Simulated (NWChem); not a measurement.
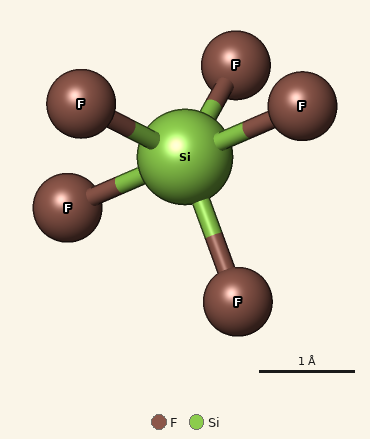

Figure 1. The structure (ball-and-stick view, seen at a tilt). Bond lengths as drawn: F–Si 1.63 to 1.67 Å.

Run report: SiF5 (charge −1), energy and gradient calculation

System: SiF5, charge −1, SMILES F[Si-](F)(F)(F)F.
Method: B3LYP/6-31G*, RKS (NWChem 7.3.0).

The geometry comes from this level: PBE0-D4/def2-TZVPD.

**Input file**
```
START calc
memory stack 880 mb heap 220 mb global 1100 mb
charge -1

GEOMETRY units angstrom noautosym nocenter noautoz
  load format xyz calc.xyz
END

BASIS
  * library 6-31G*
END

DFT
  xc b3lyp
  grid fine
  convergence energy 1e-08
  iterations 100
  mulliken
  print low
END

TASK dft gradient
```

**File calc.xyz**
```
6

F     -0.716900    -1.106000     1.023500
Si     0.000000     0.000000     0.000000
F     -1.466700     0.583500    -0.396400
F      0.651500    -1.218400    -0.860200
F      0.716500     1.105800    -1.024000
F      0.815500     0.635100     1.257000
```

Hardware: 1 thread of Intel Xeon (Emerald Rapids), 16 GiB of memory available, shared host.

Launch command:
```bash
nwchem calc.nw > calc.out
```

**Log**
```
Northwest Computational Chemistry Package (NWChem) 7.3.0
             --------------------------------------------------------

           Job information
           ---------------

    nwchem branch   = 7.3.0
    use scalapack   = T
    input           = calc.nw
    prefix          = calc.
    data base       = ./calc.db
    status          = startup
    nproc           =        1

           Memory information
           ------------------

    heap     =     28835836 doubles =      220.0 Mbytes
    stack    =    115343361 doubles =      880.0 Mbytes
    global   =    144179200 doubles =     1100.0 Mbytes (distinct from heap & stack)
    total    =    288358397 doubles =     2200.0 Mbytes
    verify   = yes
    hardfail = no

           Directory information
           ---------------------

  0 permanent = .
  0 scratch   = .

                                NWChem Input Module
                                -------------------

 Scaling coordinates for geometry "geometry" by  1.889725989
 (inverse scale =  0.529177249)

                             Geometry "geometry" -> ""
                             -------------------------

 Output coordinates in angstroms (scale by  1.889725989 to convert to a.u.)

  No.       Tag          Charge          X              Y              Z
 ---- ---------------- ---------- -------------- -------------- --------------
    1 F                    9.0000    -0.71690000    -1.10600000     1.02350000
    2 Si                  14.0000     0.00000000     0.00000000     0.00000000
    3 F                    9.0000    -1.46670000     0.58350000    -0.39640000
    4 F                    9.0000     0.65150000    -1.21840000    -0.86020000
    5 F                    9.0000     0.71650000     1.10580000    -1.02400000
    6 F                    9.0000     0.81550000     0.63510000     1.25700000

      Atomic Mass
      -----------

      F                 18.998400
      Si                27.976930

 Effective nuclear repulsion energy (a.u.)     371.6097936321

            Nuclear Dipole moment (a.u.)
            ----------------------------
        X                 Y               Z
 ---------------- ---------------- ----------------
    -0.0017007534    -0.0000000000    -0.0017007534

            XYZ format geometry
            -------------------
     6
 geometry
 F                    -0.71690000    -1.10600000     1.02350000
 Si                    0.00000000     0.00000000     0.00000000
 F                    -1.46670000     0.58350000    -0.39640000
 F                     0.65150000    -1.21840000    -0.86020000
 F                     0.71650000     1.10580000    -1.02400000
 F                     0.81550000     0.63510000     1.25700000

 ==============================================================================
                                internuclear distances
 ------------------------------------------------------------------------------
       center one      |      center two      | atomic units |  angstroms
 ------------------------------------------------------------------------------
    2 Si               |   1 F                |     3.15348  |     1.66875
    3 F                |   2 Si               |     3.07556  |     1.62752
    4 F                |   2 Si               |     3.07561  |     1.62754
    5 F                |   2 Si               |     3.15349  |     1.66875
    6 F                |   2 Si               |     3.07535  |     1.62740
 ------------------------------------------------------------------------------
                         number of included internuclear distances:          5
 ==============================================================================

 ==============================================================================
                                 internuclear angles
 ------------------------------------------------------------------------------
        center 1       |       center 2       |       center 3       |  degrees
 ------------------------------------------------------------------------------
    1 F                |   2 Si               |   3 F                |    89.99
    1 F                |   2 Si               |   4 F                |    90.00
    1 F                |   2 Si               |   5 F                |   179.98
    1 F                |   2 Si               |   6 F                |    90.01
    3 F                |   2 Si               |   4 F                |   120.03
    3 F                |   2 Si               |   5 F                |    89.99
    3 F                |   2 Si               |   6 F                |   119.99
    4 F                |   2 Si               |   5 F                |    89.99
    4 F                |   2 Si               |   6 F                |   119.99
    5 F                |   2 Si               |   6 F                |    90.01
 ------------------------------------------------------------------------------
                            number of included internuclear angles:         10
 ==============================================================================

 Summary of "ao basis" -> "" (cartesian)
 ------------------------------------------------------------------------------
       Tag                 Description            Shells   Functions and Types
 ---------------- ------------------------------  ------  ---------------------
 *                           6-31G*                   on all atoms

                                 NWChem DFT Module
                                 -----------------

                      Basis "ao basis" -> "ao basis" (cartesian)
                      -----
  [basis functions not shown]

 Summary of "ao basis" -> "ao basis" (cartesian)
 ------------------------------------------------------------------------------
       Tag                 Description            Shells   Functions and Types
 ---------------- ------------------------------  ------  ---------------------
 F                           6-31G*                  6       15   3s2p1d
 Si                          6-31G*                  8       19   4s3p1d

  Caching 1-el integrals
   Time after variat. SCF:      0.3

     ---------------------------------------------
      Total Density - Mulliken Population Analysis
     ---------------------------------------------

    Atom       Charge   Shell Charges
 -----------   ------   -------------------------------------------------------
    1 F    9     9.66   1.99  0.97  3.37  0.84  2.37  0.11
    2 Si  14    11.87   2.00  1.99  5.94  0.52  0.75  0.09  0.30  0.27
    3 F    9     9.61   1.99  0.97  3.34  0.84  2.35  0.11
    4 F    9     9.61   1.99  0.97  3.34  0.84  2.35  0.11
    5 F    9     9.66   1.99  0.97  3.37  0.84  2.37  0.11
    6 F    9     9.61   1.99  0.97  3.34  0.84  2.35  0.11
   Time prior to 1st pass:      0.3

           Memory utilization after 1st SCF pass:
           Heap Space remaining (MW):        0.00                  20
          Stack Space remaining (MW):      115.34           115342700

   convergence    iter        energy       DeltaE   RMS-Dens  Diis-err    time
 ---------------- ----- ----------------- --------- --------- ---------  ------
 d= 0,ls=0.0,diis     1   -788.9209797338 -1.16D+03  2.01D-02  1.16D+00     1.7
 d= 0,ls=0.0,diis     2   -788.9747517900 -5.38D-02  7.90D-03  7.85D-01     2.9
 d= 0,ls=0.0,diis     3   -789.0416958435 -6.69D-02  1.29D-03  6.98D-02     4.1
 d= 0,ls=0.0,diis     4   -789.0465328356 -4.84D-03  2.51D-04  2.85D-03     5.3
 d= 0,ls=0.0,diis     5   -789.0467408654 -2.08D-04  3.49D-05  4.37D-05     6.6
  Resetting Diis
 d= 0,ls=0.0,diis     6   -789.0467439946 -3.13D-06  7.67D-06  1.92D-06     8.0
 d= 0,ls=0.0,diis     7   -789.0467441413 -1.47D-07  1.12D-06  6.14D-09     9.3
 d= 0,ls=0.0,diis     8   -789.0467441413 -3.82D-11  4.67D-07  6.29D-09    10.6

         Total DFT energy =     -789.046744141319
      One electron energy =    -1854.649209146237
           Coulomb energy =      767.901656905899
    Exchange-Corr. energy =      -73.908985533083
 Nuclear repulsion energy =      371.609793632102

 Numeric. integr. density =       59.999999647873

     Total iterative time =     10.3s

     ---------------------------------------------
      Total Density - Mulliken Population Analysis
     ---------------------------------------------

    Atom       Charge   Shell Charges
 -----------   ------   -------------------------------------------------------
    1 F    9     9.47   1.99  0.94  3.33  0.94  2.20  0.06
    2 Si  14    12.80   2.00  1.99  5.96  0.84  1.24 -0.02  0.41  0.38
    3 F    9     9.42   1.99  0.94  3.33  0.93  2.16  0.07
    4 F    9     9.42   1.99  0.94  3.33  0.93  2.16  0.07
    5 F    9     9.47   1.99  0.94  3.33  0.94  2.20  0.06
    6 F    9     9.42   1.99  0.94  3.33  0.93  2.16  0.07

     -------------------------------------------
      Total Density - Lowdin Population Analysis
     -------------------------------------------

    Atom       Charge   Shell Charges
 -----------   ------   -------------------------------------------------------
    1 F    9     9.44   1.98  0.85  3.23  0.54  2.33  0.52
    2 Si  14    12.96   2.00  1.95  5.87  0.30  1.14  0.15  0.62  0.93
    3 F    9     9.39   1.98  0.85  3.22  0.53  2.30  0.51
    4 F    9     9.39   1.98  0.85  3.22  0.53  2.30  0.51
    5 F    9     9.44   1.98  0.85  3.23  0.54  2.33  0.52
    6 F    9     9.39   1.98  0.85  3.22  0.53  2.30  0.51

                         DFT ENERGY GRADIENTS

    atom               coordinates                        gradient
                 x          y          z           x          y          z
   1 F      -1.354745  -2.090037   1.934135    0.001850   0.002883  -0.002673
   2 Si      0.000000   0.000000   0.000000    0.000027   0.000026   0.000051
   3 F      -2.771661   1.102655  -0.749087    0.008613  -0.003426   0.002339
   4 F       1.231156  -2.302442  -1.625542   -0.003808   0.007148   0.005039
   5 F       1.353989   2.089659  -1.935079   -0.001874  -0.002887   0.002653
   6 F       1.541072   1.200165   2.375386   -0.004809  -0.003744  -0.007408

 Task  times  cpu:       13.6s     wall:       13.6s
 Total times  cpu:       13.6s     wall:       13.6s
```

**Summary**

| quantity | value |
| --- | --- |
| outcome | converged |
| total energy | −789.046744 hartree |
| largest force | 0.493 eV/Å |
| wall time | 14 s |
| peak memory | 0.12 GiB |
